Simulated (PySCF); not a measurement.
# Geometry relaxation, with input and output: O2 (charge +1)

O2, charge +1, multiplicity 2, computed with SVWN5/def2-SVP, UKS (PySCF 2.14.0).

The atoms were displaced at random from an optimised geometry. The geometry is that of the parent species in another charge or spin state. Figures and captions count atoms from 1; the log counts them from 0 in places.

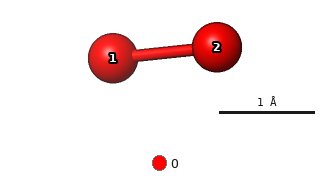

Fig. 1: The input geometry (ball-and-stick view, seen at a tilt; atoms are numbered from 1 in the order of the input).

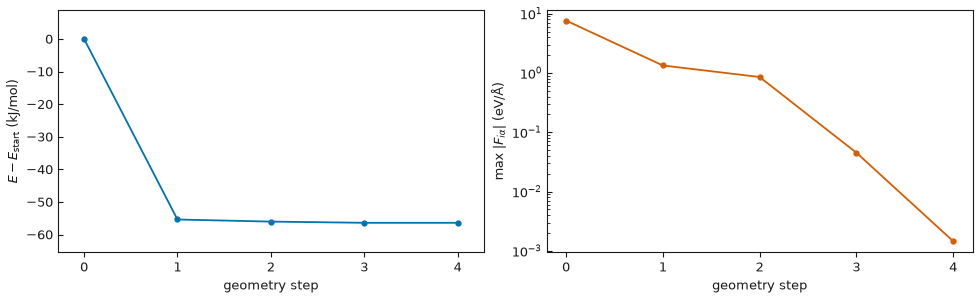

Fig. 2: Progress of the relaxation, step by step (steps are counted from 0).

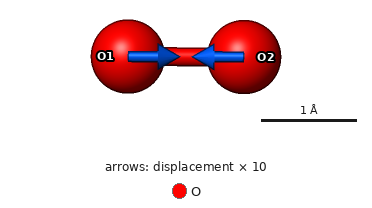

Fig. 3: The starting structure with the displacements as blue arrows, magnified 10 times (ball-and-stick view, seen at a tilt). The two geometries are laid on each other by the best rigid fit. The largest moves after the best rigid fit, 0.056 Å, are those of O1 and O2. Distances before and after: O1–O2 1.224 → 1.112 Å. The energy falls by 56.4 kJ/mol in 4 geometry steps. Largest force component: 7.7 eV/Å at the start, 0.0015 eV/Å at the end. (Atoms are counted from 1 in the order of the input.)

These pictures come from the run below.

Input file (job.py)
```python
import numpy
from pyscf import gto, dft, symm
from pyscf.hessian import thermo
from pyscf.geomopt.geometric_solver import kernel as optimise

mol = gto.M(
    atom=[
    ('O', (0.519573, -0.188562, 0.287691)),
    ('O', (-0.525300, 0.146009, -0.254762)),
],
    basis='def2-svp',
    charge=1,
    verbose=3,
    spin=1,
    max_memory=1860,
)

calc0 = dft.UKS(mol, xc='svwn')
calc0.grids.level = 4
calc0.conv_tol = 1e-10
calc0 = calc0.newton()
converged, mol_eq = optimise(calc0, maxsteps=80)
print('converged:', converged)
print(mol_eq.tostring())

calc0.reset(mol_eq)
mol = mol_eq
calc0.kernel()
e_final = calc0.e_tot
print('E = %.10f Eh' % e_final)
hess = calc0.Hessian().kernel()
modes = thermo.harmonic_analysis(mol, hess)
print('frequencies (1/cm)', numpy.round(modes['freq_wavenumber'], 1))
symm.geom.TOLERANCE = 1e-3  # for the symmetry number
th = thermo.thermo(calc0, modes['freq_au'], 298.15, 101325)
thermo.dump_thermo(mol, th)
```

Command:
```bash
OMP_NUM_THREADS=1 python job.py
```

Output
```
#|     Arguments passed to driver run_optimizer():      |#
customengine              <pyscf.geomopt.geometric_solver.PySCFEngine object>
maxiter                   80
----------------------------------------------------------
Custom engine selected.
Bonds will be generated from interatomic distances less than 1.20 times sum of covalent radii
6 internal coordinates being used (instead of 6 Cartesians)
Internal coordinate system (atoms numbered from 1):
Distance 1-2
Translation-X 1-2
Translation-Y 1-2
Translation-Z 1-2
Rotation-A 1-2
Rotation-B 1-2
Rotation-C 1-2
<class 'geometric.internal.Distance'> : 1
<class 'geometric.internal.TranslationX'> : 1
<class 'geometric.internal.TranslationY'> : 1
<class 'geometric.internal.TranslationZ'> : 1
<class 'geometric.internal.RotationA'> : 1
<class 'geometric.internal.RotationB'> : 1
<class 'geometric.internal.RotationC'> : 1
> ===== Optimization Info: ====
> Job type: Energy minimization
> Maximum number of optimization cycles: 80
> Initial / maximum trust radius (Angstrom): 0.100 / 0.300
> Convergence Criteria:
> Will converge when all 5 criteria are reached:
>  |Delta-E| < 1.00e-06
>  RMS-Grad  < 3.00e-04
>  Max-Grad  < 4.50e-04
>  RMS-Disp  < 1.20e-03
>  Max-Disp  < 1.80e-03
> === End Optimization Info ===

Geometry optimization cycle 1
Cartesian coordinates (Angstrom)
 Atom        New coordinates             dX        dY        dZ
   O   0.519573  -0.188562   0.287691    0.000000  0.000000  0.000000
   O  -0.525300   0.146009  -0.254762    0.000000  0.000000  0.000000

WARN: Mole.unit (angstrom) is changed to Bohr

WARN: HOMO -0.243705799594429 >= LUMO -0.243705799594429

WARN: HOMO -0.7008322175717699 > LUMO -0.7049664993584894 was found in the canonicalized orbitals.

converged SCF energy = -148.669652485231  <S^2> = 0.75085546  2S+1 = 2.0008553
--------------- SecondOrderUKS_Scanner gradients ---------------
         x                y                z
0 O     0.1490013897    -0.0477135388     0.0773499295
1 O    -0.1490013897     0.0477135388    -0.0773499295
----------------------------------------------
cycle 1: E = -148.669652485  dE = -148.67  norm(grad) = 0.246824
Step    0 : Gradient = 1.745e-01/1.745e-01 (rms/max) Energy = -148.6696524852
Hessian Eigenvalues: 5.00000e-02 5.00000e-02 5.00000e-02 ... 5.00000e-02 5.00000e-02 9.36722e-01

Geometry optimization cycle 2
Cartesian coordinates (Angstrom)
 Atom        New coordinates             dX        dY        dZ
   O   0.477459  -0.175014   0.265938   -0.042114  0.013548 -0.021753
   O  -0.483186   0.132461  -0.233009    0.042114 -0.013548  0.021753

WARN: HOMO -0.6734827673739574 > LUMO -0.6776936158574562 was found in the canonicalized orbitals.

converged SCF energy = -148.690744693124  <S^2> = 0.75077643  2S+1 = 2.0007763
--------------- SecondOrderUKS_Scanner gradients ---------------
         x                y                z
0 O     0.0260354281    -0.0083354655     0.0135193230
1 O    -0.0260354281     0.0083354655    -0.0135193230
----------------------------------------------
cycle 2: E = -148.690744693  dE = -0.0210922  norm(grad) = 0.0431299
Step    1 : Displace = 4.930e-02/4.930e-02 (rms/max) Trust = 1.000e-01 (=) Grad = 3.050e-02/3.050e-02 (rms/max) E (change) = -148.6907446931 (-2.109e-02) Quality = 1.297
Hessian Eigenvalues: 5.00000e-02 5.00000e-02 5.00000e-02 ... 5.00000e-02 5.00000e-02 7.73039e-01

Geometry optimization cycle 3
Cartesian coordinates (Angstrom)
 Atom        New coordinates             dX        dY        dZ
   O   0.468532  -0.172103   0.261377   -0.008927  0.002911 -0.004561
   O  -0.474259   0.129550  -0.228448    0.008927 -0.002911  0.004561

WARN: HOMO -0.6663056884434889 > LUMO -0.6705340524419388 was found in the canonicalized orbitals.

converged SCF energy = -148.690990223993  <S^2> = 0.75075669  2S+1 = 2.0007565
--------------- SecondOrderUKS_Scanner gradients ---------------
         x                y                z
0 O    -0.0166292637     0.0053187014    -0.0086421454
1 O     0.0166292637    -0.0053187014     0.0086421454
----------------------------------------------
cycle 3: E = -148.690990224  dE = -0.000245531  norm(grad) = 0.0275502
Step    2 : Displace = 1.044e-02/1.044e-02 (rms/max) Trust = 1.414e-01 (+) Grad = 1.948e-02/1.948e-02 (rms/max) E (change) = -148.6909902240 (-2.455e-04) Quality = 0.408
Hessian Eigenvalues: 4.99999e-02 5.00000e-02 5.00000e-02 ... 5.00000e-02 5.00000e-02 1.26684e+00

Geometry optimization cycle 4
Cartesian coordinates (Angstrom)
 Atom        New coordinates             dX        dY        dZ
   O   0.472001  -0.173194   0.263203    0.003469 -0.001091  0.001826
   O  -0.477728   0.130641  -0.230274   -0.003469  0.001091 -0.001826

WARN: HOMO -0.6691662499244069 > LUMO -0.6733877429704225 was found in the canonicalized orbitals.

converged SCF energy = -148.691130368788  <S^2> = 0.75076453  2S+1 = 2.0007644
--------------- SecondOrderUKS_Scanner gradients ---------------
         x                y                z
0 O     0.0008800077    -0.0002835650     0.0004545922
1 O    -0.0008800077     0.0002835650    -0.0004545922
----------------------------------------------
cycle 4: E = -148.691130369  dE = -0.000140145  norm(grad) = 0.00145704
Step    3 : Displace = 4.069e-03/4.069e-03 (rms/max) Trust = 1.414e-01 (=) Grad = 1.030e-03/1.030e-03 (rms/max) E (change) = -148.6911303688 (-1.401e-04) Quality = 0.936
Hessian Eigenvalues: 4.99998e-02 5.00000e-02 5.00000e-02 ... 5.00000e-02 5.00000e-02 1.33384e+00

Geometry optimization cycle 5
Cartesian coordinates (Angstrom)
 Atom        New coordinates             dX        dY        dZ
   O   0.471816  -0.173096   0.263157   -0.000185  0.000098 -0.000046
   O  -0.477543   0.130543  -0.230228    0.000185 -0.000098  0.000046

WARN: HOMO -0.6690245268594517 > LUMO -0.6732463519070704 was found in the canonicalized orbitals.

converged SCF energy = -148.691130788506  <S^2> = 0.75076413  2S+1 = 2.000764
--------------- SecondOrderUKS_Scanner gradients ---------------
         x                y                z
0 O     0.0000282669    -0.0000111322     0.0000120219
1 O    -0.0000282669     0.0000111322    -0.0000120219
----------------------------------------------
cycle 5: E = -148.691130789  dE = -4.19718e-07  norm(grad) = 4.62054e-05
Step    4 : Displace = 2.044e-04/2.044e-04 (rms/max) Trust = 2.000e-01 (+) Grad = 3.267e-05/3.267e-05 (rms/max) E (change) = -148.6911307885 (-4.197e-07) Quality = 1.054
Hessian Eigenvalues: 4.99998e-02 5.00000e-02 5.00000e-02 ... 5.00000e-02 5.00000e-02 1.33384e+00
Converged! =D

converged: True
O           0.47181602       -0.17309620        0.26315726
O          -0.47754302        0.13054320       -0.23022826

WARN: HOMO -0.219571030993939 >= LUMO -0.219571030993939

WARN: HOMO -0.6690244282851165 > LUMO -0.673246253172092 was found in the canonicalized orbitals.

converged SCF energy = -148.691130791469  <S^2> = 0.75076413  2S+1 = 2.000764
E = -148.6911307915 Eh
frequencies (1/cm) [2067.5]
temperature 298.1500 [K]
pressure 101325.00 [Pa]
Rotational constants [GHz] inf 51.07598 51.07598
Symmetry number 2
Zero-point energy (ZPE) 0.00471 [Eh]   12366.638 [J/mol]
                           tot       elec      trans        rot        vib
Entropy [J/mol/K]       200.205      5.763    151.969     42.469      0.004
Cv [J/mol/K]             20.825      0.000     12.472      8.314      0.038
Cp [J/mol/K]             29.139      0.000     20.786      8.314      0.038
Internal energy [J/mol]                      3718.434   2478.956  12367.787
Internal energy [Eh]   -148.68406  -148.69113
Enthalpy [J/mol]                             6197.391   2478.956  12367.787
Enthalpy [Eh]          -148.68312
Gibbs free energy [J/mol]                  -39112.055 -10183.172  12366.523
Gibbs free energy [Eh] -148.70585
```

Trajectory as extended XYZ (Å, eV, eV/Å), 5 frames, from step=0 to step=4
```
2
Properties=species:S:1:pos:R:3:forces:R:3 step=0 energy=-4045.50734
O     0.5196   -0.1886    0.2877   -7.6620   2.4535  -3.9775
O    -0.5253    0.1460   -0.2548    7.6620  -2.4535   3.9775
2
Properties=species:S:1:pos:R:3:forces:R:3 step=1 energy=-4046.08129
O     0.4775   -0.1750    0.2659   -1.3388   0.4286  -0.6952
O    -0.4832    0.1325   -0.2330    1.3388  -0.4286   0.6952
2
Properties=species:S:1:pos:R:3:forces:R:3 step=2 energy=-4046.08797
O     0.4685   -0.1721    0.2614    0.8551  -0.2735   0.4444
O    -0.4743    0.1295   -0.2284   -0.8551   0.2735  -0.4444
2
Properties=species:S:1:pos:R:3:forces:R:3 step=3 energy=-4046.09178
O     0.4720   -0.1732    0.2632   -0.0453   0.0146  -0.0234
O    -0.4777    0.1306   -0.2303    0.0453  -0.0146   0.0234
2
Properties=species:S:1:pos:R:3:forces:R:3 step=4 energy=-4046.09179
O     0.4718   -0.1731    0.2632   -0.0015   0.0006  -0.0006
O    -0.4775    0.1305   -0.2302    0.0015  -0.0006   0.0006
```

Summary

| quantity | value |
| --- | --- |
| outcome | converged |
| total energy | −148.691131 hartree |
| basis functions | 28 |
| ⟨S²⟩ | 0.751 |
| zero-point energy | 0.004710 hartree |
| wavenumbers, lowest and highest | 2068 cm⁻¹ |
| hardware | 1 thread of Arm Neoverse V2, 24 GiB of memory available, shared host |
| wall time | 10 s |
| peak memory | 0.36 GiB |

Further notes kept with the run: dipole of an ion depends on the origin.
